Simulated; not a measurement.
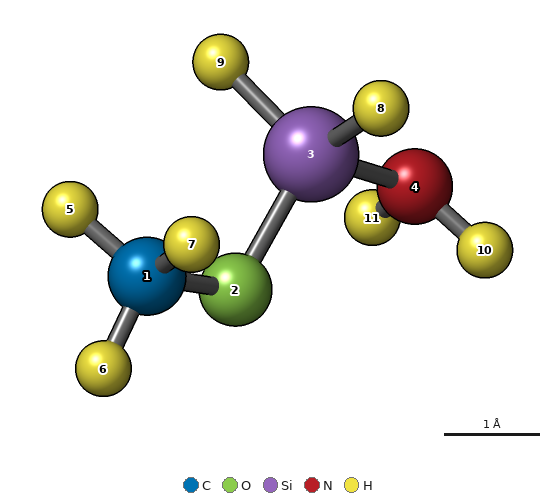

*The input geometry (ball-and-stick view, seen at a tilt; atoms are numbered from 1 in the order of the input).*

Bond lengths as drawn: C–H 1.09 to 1.10 Å, C–O 1.42 Å, H–N 1.02 Å, H–Si 1.42 Å, N–Si 1.73 Å and O–Si 1.68 Å.

# Geometry relaxation, with input and output: CH₇NOSi (charge +1)

- system: CH₇NOSi, charge +1, multiplicity 2
- method: HF/STO-3G, UHF

The geometry was optimised with HF/STO-3G. Figures and captions count atoms from 1; the log counts them from 0 in places.

What the program printed:
```
The last accepted step is kept in runs//last_step.txt (removed where the run ends without a failure and the disk answers)
Functional definition: HF
  name "HF"
  exchange = exact_x
  correlation = 0
444 factors; integrals over basis functions are off by at most 1.1e-5 eV
mean field evaluation 1: about -12363.4528 eV, gradient 2.0e1 eV
mean field evaluation 2: about -12363.5693 eV, gradient 2.0e1 eV
mean field evaluation 4: about -12366.6505 eV, gradient 1.7e0 eV
mean field evaluation 8: about -12366.6970 eV, gradient 1.8e-4 eV
mean field evaluation 16: about -12367.0096 eV, gradient 4.2e-2 eV
mean field evaluation 32: about -12364.1535 eV, gradient 1.5e1 eV
mean field evaluation 64: about -12366.4141 eV, gradient 2.1e0 eV
mean field -12367.00960098 eV, -454.4792201758 hartree, gradient 1.8e-5 eV, S^2 0.757379; 1 other end points of the search recorded, 0 dependent functions left out
the calculation of the forces begins
reference -12367.00960098 eV, -454.4792201758 hartree; 21, 20 occupied and 10, 11 virtual orbitals, 444 factors
relax step   1: F+E_penalty+E_count = -12367.00960098 eV  Δ(F+E_penalty+E_count) = +0.000e0 eV  max|allowed force component| = 5.997e0 eV/Å  Δτ_max = 0.0000 Å  (147 SCF iters, accepted)
these checks for a lower state are left out or cut short: starts, cluster_reference, orbital_swaps, neighbouring_geometries, increment
444 factors; integrals over basis functions are off by at most 9.0e-6 eV
mean field evaluation 96: about -12367.7654 eV, gradient 1.1e-4 eV
mean field -12367.76537806 eV, -454.5069944711 hartree, gradient 1.7e-5 eV, S^2 0.757567; 1 other end points of the search recorded, 0 dependent functions left out
the calculation of the forces begins
reference -12367.76537806 eV, -454.5069944711 hartree; 21, 20 occupied and 10, 11 virtual orbitals, 444 factors
relax step   2: F+E_penalty+E_count = -12367.76537806 eV  Δ(F+E_penalty+E_count) = -7.558e-1 eV  max|allowed force component| = 2.888e0 eV/Å  Δτ_max = 0.1170 Å  (76 SCF iters, accepted)
these checks for a lower state are left out or cut short: starts, cluster_reference, orbital_swaps, neighbouring_geometries, increment
444 factors; integrals over basis functions are off by at most 1.0e-5 eV
mean field -12367.99545382 eV, -454.5154495995 hartree, gradient 2.2e-5 eV, S^2 0.758066; 1 other end points of the search recorded, 0 dependent functions left out
the calculation of the forces begins
reference -12367.99545382 eV, -454.5154495995 hartree; 21, 20 occupied and 10, 11 virtual orbitals, 444 factors
relax step   3: F+E_penalty+E_count = -12367.99545382 eV  Δ(F+E_penalty+E_count) = -2.301e-1 eV  max|allowed force component| = 8.091e-1 eV/Å  Δτ_max = 0.0843 Å  (78 SCF iters, accepted)
these checks for a lower state are left out or cut short: starts, cluster_reference, orbital_swaps, neighbouring_geometries, increment
444 factors; integrals over basis functions are off by at most 1.1e-5 eV
mean field evaluation 128: about -12368.0614 eV, gradient 1.8e-4 eV
mean field -12368.06140532 eV, -454.5178732724 hartree, gradient 2.5e-5 eV, S^2 0.758208; 0 other end points of the search recorded, 0 dependent functions left out
the calculation of the forces begins
reference -12368.06140532 eV, -454.5178732724 hartree; 21, 20 occupied and 10, 11 virtual orbitals, 444 factors
relax step   4: F+E_penalty+E_count = -12368.06140532 eV  Δ(F+E_penalty+E_count) = -6.595e-2 eV  max|allowed force component| = 4.765e-1 eV/Å  Δτ_max = 0.1674 Å  (38 SCF iters, accepted)
these checks for a lower state are left out or cut short: starts, cluster_reference, orbital_swaps, neighbouring_geometries, increment
444 factors; integrals over basis functions are off by at most 1.4e-5 eV
mean field -12368.06958093 eV, -454.5181737205 hartree, gradient 1.4e-5 eV, S^2 0.757912; 0 other end points of the search recorded, 0 dependent functions left out
the calculation of the forces begins
reference -12368.06958093 eV, -454.5181737205 hartree; 21, 20 occupied and 10, 11 virtual orbitals, 444 factors
relax step   5: F+E_penalty+E_count = -12368.06958093 eV  Δ(F+E_penalty+E_count) = -8.176e-3 eV  max|allowed force component| = 4.061e-1 eV/Å  Δτ_max = 0.0849 Å  (41 SCF iters, accepted)
these checks for a lower state are left out or cut short: starts, cluster_reference, orbital_swaps, neighbouring_geometries, increment
444 factors; integrals over basis functions are off by at most 1.2e-5 eV
mean field -12368.08190210 eV, -454.5186265153 hartree, gradient 2.3e-5 eV, S^2 0.758052; 0 other end points of the search recorded, 0 dependent functions left out
the calculation of the forces begins
reference -12368.08190210 eV, -454.5186265153 hartree; 21, 20 occupied and 10, 11 virtual orbitals, 444 factors
relax step   6: F+E_penalty+E_count = -12368.08190210 eV  Δ(F+E_penalty+E_count) = -1.232e-2 eV  max|allowed force component| = 7.889e-2 eV/Å  Δτ_max = 0.0307 Å  (32 SCF iters, accepted)
these checks for a lower state are left out or cut short: starts, cluster_reference, orbital_swaps, neighbouring_geometries, increment
444 factors; integrals over basis functions are off by at most 1.2e-5 eV
mean field -12368.08211878 eV, -454.5186344780 hartree, gradient 2.0e-5 eV, S^2 0.758048; 0 other end points of the search recorded, 0 dependent functions left out
the calculation of the forces begins
reference -12368.08211878 eV, -454.5186344780 hartree; 21, 20 occupied and 10, 11 virtual orbitals, 444 factors
relax step   7: F+E_penalty+E_count = -12368.08211878 eV  Δ(F+E_penalty+E_count) = -2.167e-4 eV  max|allowed force component| = 3.640e-2 eV/Å  Δτ_max = 0.0092 Å  (37 SCF iters, accepted)
these checks for a lower state are left out or cut short: starts, cluster_reference, orbital_swaps, neighbouring_geometries, increment
444 factors; integrals over basis functions are off by at most 1.2e-5 eV
mean field -12368.08226406 eV, -454.5186398168 hartree, gradient 2.1e-5 eV, S^2 0.758046; 0 other end points of the search recorded, 0 dependent functions left out
the calculation of the forces begins
reference -12368.08226406 eV, -454.5186398168 hartree; 21, 20 occupied and 10, 11 virtual orbitals, 444 factors
relax step   8: F+E_penalty+E_count = -12368.08226406 eV  Δ(F+E_penalty+E_count) = -1.453e-4 eV  max|allowed force component| = 6.187e-3 eV/Å  Δτ_max = 0.0039 Å  (36 SCF iters, accepted)
444 factors; integrals over basis functions are off by at most 1.2e-5 eV
mean field evaluation 160: about -12367.9758 eV, gradient 1.4e-1 eV
mean field evaluation 192: about -12367.2228 eV, gradient 4.3e-1 eV
mean field evaluation 224: about -12365.7157 eV, gradient 2.5e0 eV
```

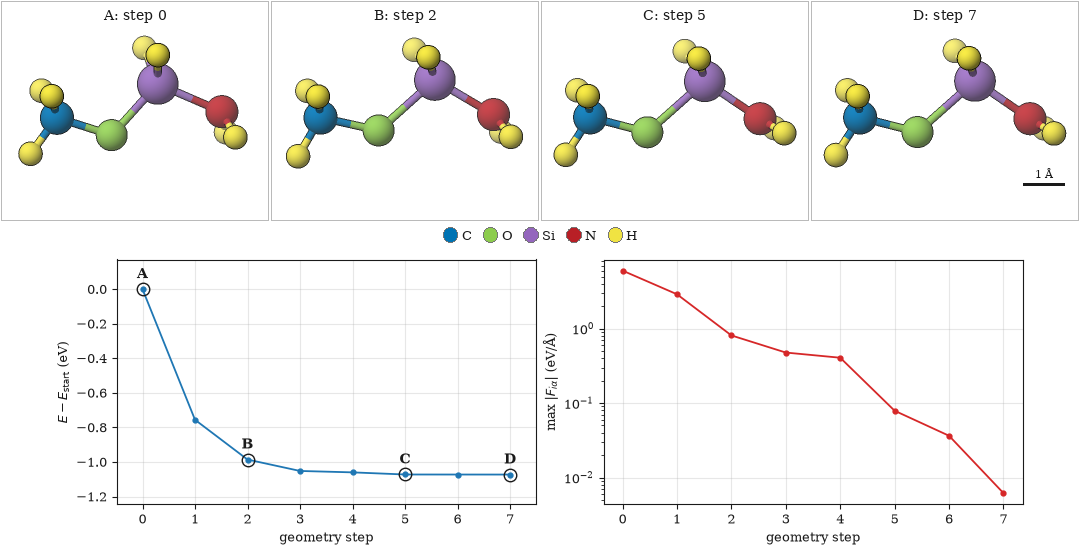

*Frames of the relaxation (ball-and-stick view, seen at a tilt) above the curves, on which the letters mark them (the first geometry is step 0 here and step 1 in the log).*

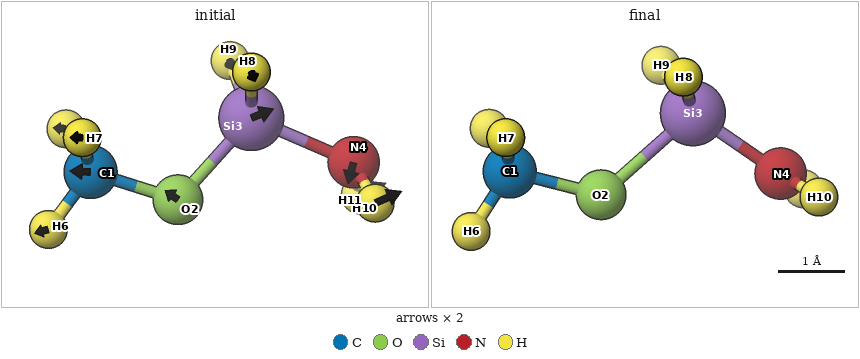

*Before (left) and after (right) the relaxation, at one scale (ball-and-stick view, seen at a tilt). The black arrows give the displacements, magnified 2 times.*

The largest moves after the best rigid fit, 0.23 Å, are those of H10 and H11. By element the largest moves are H 0.23 Å, Si 0.19 Å, N 0.18 Å, C 0.17 Å, O 0.13 Å. Among the contacts that change: O2–Si3 1.685 → 1.885 Å, Si3–N4 1.730 → 1.653 Å, C1–O2 1.423 → 1.464 Å, N4–H10 1.022 → 1.013 Å. Among the angles that change: O2–Si3–H8 109.6° → 97.4°, C1–O2–Si3 114.4° → 124.2°, Si3–N4–H10 114.8° → 123.7°. Over 7 geometry steps the energy falls by 1.073 eV. The largest force component goes from 6 to 0.0062 eV/Å. (Atoms are counted from 1 in the order of the input.)

```
mean field -12368.08226406 eV, -454.5186398168 hartree, gradient 1.5e-5 eV, S^2 0.758046; 4 other end points of the search recorded, 0 dependent functions left out
the calculation of the forces begins
reference -12368.08226406 eV, -454.5186398168 hartree; 21, 20 occupied and 10, 11 virtual orbitals, 444 factors
Total energy: -12368.08226406 eV, -454.5186398168 hartree
Atom 0 at    -0.677310     1.800872     0.534635 Å, force    -0.003430     0.005349    -0.001220 eV/Å
Atom 1 at    -0.625024     0.538667    -0.204825 Å, force     0.003564    -0.006195     0.000020 eV/Å
Atom 2 at     0.669777    -0.801326     0.078346 Å, force    -0.002305     0.001093    -0.000027 eV/Å
Atom 3 at     0.269550    -1.987351    -1.000716 Å, force     0.001662     0.001001     0.000490 eV/Å
Atom 4 at     0.268235     2.328118     0.366810 Å, force    -0.000507     0.000126     0.000784 eV/Å
Atom 5 at    -1.524297     2.383737     0.161278 Å, force     0.002452    -0.000640     0.001981 eV/Å
Atom 6 at    -0.800961     1.562532     1.596782 Å, force     0.000074     0.000242    -0.000511 eV/Å
Atom 7 at     0.371155    -1.060461     1.445156 Å, force    -0.000471    -0.000569    -0.000533 eV/Å
Atom 8 at     1.816300    -0.019117    -0.234936 Å, force    -0.000514    -0.000586    -0.001214 eV/Å
Atom 9 at    -0.348627    -2.759989    -0.782202 Å, force    -0.000271     0.000062     0.000209 eV/Å
Atom 10 at     0.646703    -2.042782    -1.939628 Å, force    -0.000252     0.000117     0.000021 eV/Å
Dipole moment:     0.065461     0.245839     0.209152 e Å
```

Trajectory as extended XYZ (Å, eV, eV/Å), 8 frames, from step=1 to step=8:
```
11
Properties=species:S:1:pos:R:3:forces:R:3 step=1 energy=-12367.00960
C    -0.6450    1.6493    0.4684   -1.1955   3.4472   1.1135
O    -0.6584    0.4473   -0.2923   -2.0862   1.6766  -0.7616
Si    0.5718   -0.6363    0.0965    4.5493  -5.9967   0.2048
N     0.4145   -2.0375   -0.9064   -0.6421   1.3070   0.2553
H     0.2768    2.2292    0.3363    0.2738  -0.5312  -0.3852
H    -1.4764    2.2796    0.1418   -0.1055  -0.0785  -0.1402
H    -0.7687    1.4761    1.5445    0.0378  -0.7006  -0.1129
H     0.4557   -1.0198    1.4631   -0.7183   0.5772   0.1021
H     1.8372   -0.0273   -0.1405   -0.4232   0.7900  -0.2397
H    -0.4565   -2.5568   -0.7832    0.0433  -0.3261   0.1116
H     0.5144   -1.8609   -1.9076    0.2666  -0.1648  -0.1477
11
Properties=species:S:1:pos:R:3:forces:R:3 step=2 energy=-12367.76538
C    -0.6614    1.7237    0.5004   -0.0699   0.7219   0.3882
O    -0.6027    0.4658   -0.2327   -1.4762   1.3615  -0.4289
Si    0.6440   -0.7282    0.1019    2.0488  -2.8876  -0.0257
N     0.3969   -2.0715   -0.9429   -0.4363   1.2309   0.3890
H     0.2867    2.2548    0.3376   -0.0832  -0.0882  -0.0489
H    -1.5075    2.3185    0.1387    0.0211  -0.1486  -0.0745
H    -0.7778    1.4884    1.5674   -0.0200  -0.0430  -0.1215
H     0.3790   -0.9991    1.4875   -0.0302   0.1599  -0.3943
H     1.8232    0.0390   -0.1890   -0.4107  -0.1125   0.0460
H    -0.4515   -2.6288   -0.8013    0.3226  -0.0299   0.0273
H     0.5366   -1.9196   -1.9468    0.1340  -0.1644   0.2434
11
Properties=species:S:1:pos:R:3:forces:R:3 step=3 energy=-12367.99545
C    -0.6768    1.7919    0.5294   -0.0272  -0.3132  -0.2187
O    -0.5880    0.5114   -0.1913   -0.3845   0.4169  -0.0723
Si    0.6871   -0.8003    0.0945    0.3488  -0.7782  -0.1838
N     0.3685   -2.0710   -0.9674   -0.3835   0.8091   0.1788
H     0.2631    2.3287    0.3542   -0.0470   0.0403   0.0538
H    -1.5370    2.3382    0.1251    0.0968   0.0152   0.0933
H    -0.8086    1.5575    1.5923    0.0092   0.0809  -0.0112
H     0.3867   -1.0480    1.4657    0.0384  -0.0364  -0.0814
H     1.8319   -0.0083   -0.2121   -0.0368  -0.0904   0.0056
H    -0.4306   -2.6881   -0.8046    0.3630   0.0502  -0.0773
H     0.5692   -1.9691   -1.9649    0.0228  -0.1943   0.3132
11
Properties=species:S:1:pos:R:3:forces:R:3 step=4 energy=-12368.06141
C    -0.6882    1.7987    0.5236   -0.0312  -0.2592  -0.1887
O    -0.5991    0.5189   -0.1956    0.0302   0.3478   0.2426
Si    0.7038   -0.8015    0.1084   -0.1337  -0.4765  -0.4124
N     0.2510   -1.9556   -0.9974    0.0735  -0.0296   0.0914
H     0.2463    2.3416    0.3549    0.0639   0.0418  -0.0098
H    -1.5441    2.3507    0.1263   -0.0133   0.0307   0.0077
H    -0.8195    1.5754    1.5863   -0.0100  -0.0115   0.0752
H     0.4236   -1.0932    1.4728   -0.0496   0.0781   0.0039
H     1.8711   -0.0512   -0.2074   -0.0513   0.0779   0.0060
H    -0.3787   -2.7234   -0.8071   -0.1185  -0.0228   0.3094
H     0.5992   -2.0176   -1.9440    0.2400   0.2235  -0.1252
11
Properties=species:S:1:pos:R:3:forces:R:3 step=5 energy=-12368.06958
C    -0.6746    1.7976    0.5349    0.1032   0.1508   0.1790
O    -0.6262    0.5412   -0.2052   -0.0632  -0.1313  -0.1351
Si    0.6590   -0.8068    0.0662    0.0848   0.4061   0.3217
N     0.2458   -1.9777   -1.0149    0.1822   0.2853   0.2516
H     0.2743    2.3228    0.3683   -0.0701  -0.0240   0.0015
H    -1.5199    2.3863    0.1677   -0.0090  -0.0048  -0.0100
H    -0.7937    1.5567    1.5987   -0.0082   0.0198  -0.0696
H     0.3586   -1.0544    1.4356    0.0196  -0.0484  -0.0288
H     1.8019   -0.0155   -0.2414    0.0060  -0.0566  -0.0133
H    -0.3295   -2.7639   -0.7630   -0.2401  -0.3956  -0.1274
H     0.6698   -2.0434   -1.9263   -0.0053  -0.2013  -0.3697
11
Properties=species:S:1:pos:R:3:forces:R:3 step=6 energy=-12368.08190
C    -0.6755    1.8015    0.5365   -0.0202   0.0146  -0.0080
O    -0.6297    0.5417   -0.2081   -0.0030   0.0057   0.0012
Si    0.6623   -0.7970    0.0746    0.0529  -0.0789   0.0014
N     0.2705   -1.9901   -1.0015   -0.0012   0.0410   0.0278
H     0.2708    2.3271    0.3675    0.0013  -0.0070   0.0010
H    -1.5218    2.3875    0.1670   -0.0032   0.0075   0.0017
H    -0.7977    1.5603    1.5982    0.0047  -0.0043  -0.0029
H     0.3653   -1.0578    1.4419   -0.0066   0.0134  -0.0138
H     1.8110   -0.0167   -0.2374   -0.0183   0.0041   0.0001
H    -0.3431   -2.7657   -0.7795    0.0104   0.0126  -0.0189
H     0.6533   -2.0478   -1.9383   -0.0168  -0.0086   0.0105
11
Properties=species:S:1:pos:R:3:forces:R:3 step=7 energy=-12368.08212
C    -0.6774    1.8006    0.5344    0.0321  -0.0188   0.0140
O    -0.6246    0.5379   -0.2052   -0.0349   0.0364  -0.0054
Si    0.6694   -0.8018    0.0781   -0.0090   0.0206  -0.0052
N     0.2693   -1.9874   -1.0011    0.0037  -0.0135  -0.0041
H     0.2691    2.3264    0.3666   -0.0076   0.0047   0.0007
H    -1.5238    2.3862    0.1636    0.0004  -0.0210  -0.0124
H    -0.7995    1.5609    1.5966   -0.0043   0.0060  -0.0040
H     0.3689   -1.0574    1.4447    0.0037  -0.0159   0.0124
H     1.8135   -0.0167   -0.2353    0.0166  -0.0063  -0.0029
H    -0.3474   -2.7612   -0.7825   -0.0037   0.0004   0.0058
H     0.6482   -2.0447   -1.9393    0.0027   0.0074   0.0010
11
Properties=species:S:1:pos:R:3:forces:R:3 step=8 energy=-12368.08226
C    -0.6773    1.8009    0.5346   -0.0034   0.0053  -0.0012
O    -0.6250    0.5387   -0.2048    0.0036  -0.0062   0.0000
Si    0.6698   -0.8013    0.0783   -0.0023   0.0011   0.0000
N     0.2696   -1.9874   -1.0007    0.0017   0.0010   0.0005
H     0.2682    2.3281    0.3668   -0.0005   0.0001   0.0008
H    -1.5243    2.3837    0.1613    0.0025  -0.0006   0.0020
H    -0.8010    1.5625    1.5968    0.0001   0.0002  -0.0005
H     0.3712   -1.0605    1.4452   -0.0005  -0.0006  -0.0005
H     1.8163   -0.0191   -0.2349   -0.0005  -0.0006  -0.0012
H    -0.3486   -2.7600   -0.7822   -0.0003   0.0001   0.0002
H     0.6467   -2.0428   -1.9396   -0.0003   0.0001   0.0000
```

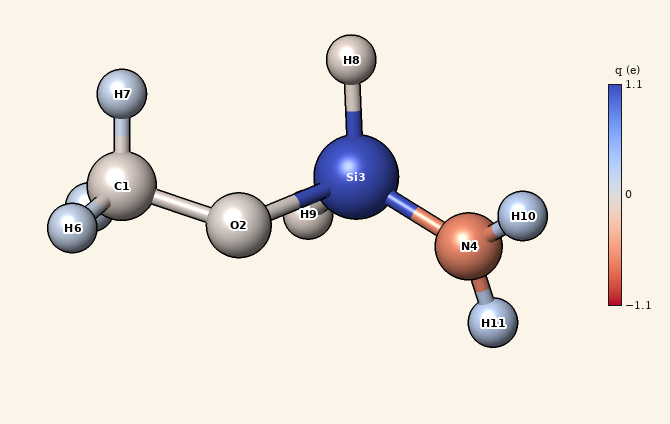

*Mulliken charges, as the colour of each atom (ball-and-stick view, seen at a tilt; atoms are numbered from 1 in the order of the input; Mulliken charges depend strongly on the basis).*

By element: C −0.08, O −0.06, Si +1.06, N −0.63 and H −0.08 to +0.22 e.

This output came from the following input.

Input file:
```yaml
basis:
  gaussian: {orbitals: STO-3G}
crystal:
  periodic: [false, false, false]
  atoms:
    - {symbol: C, position_ang: [-0.644980, 1.649340, 0.468409]}
    - {symbol: O, position_ang: [-0.658396, 0.447276, -0.292332]}
    - {symbol: Si, position_ang: [0.571808, -0.636287, 0.096516]}
    - {symbol: "N", position_ang: [0.414543, -2.037475, -0.906386]}
    - {symbol: H, position_ang: [0.276816, 2.229189, 0.336320]}
    - {symbol: H, position_ang: [-1.476418, 2.279607, 0.141762]}
    - {symbol: H, position_ang: [-0.768684, 1.476129, 1.544545]}
    - {symbol: H, position_ang: [0.455732, -1.019849, 1.463115]}
    - {symbol: H, position_ang: [1.837180, -0.027311, -0.140500]}
    - {symbol: H, position_ang: [-0.456470, -2.556779, -0.783169]}
    - {symbol: H, position_ang: [0.514370, -1.860940, -1.907579]}
total_charge: 1
relax: {}
hamiltonian: {xc: hf}
magnetization: {spin_polarized: true, initial_magnetization: 1}
```

Launch command:
```bash
dft run molecule.yaml --threads 1 --pin off --max-ram 3480MiB --events-out events.jsonl --progress --plain --runs-dir runs
```

Results in brief:

| quantity | value |
| --- | --- |
| outcome | converged |
| total energy | −454.518640 hartree |
| basis functions | 31 |
| largest force | 0.007 eV/Å |
| ⟨S²⟩ | 0.758 |
| SCF solution under orbital rotations | stable |
| hardware | 1 thread of Arm Neoverse V2, 24 GiB of memory available, shared host |
| wall time | 9.3 s |
| peak memory | 0.13 GiB |
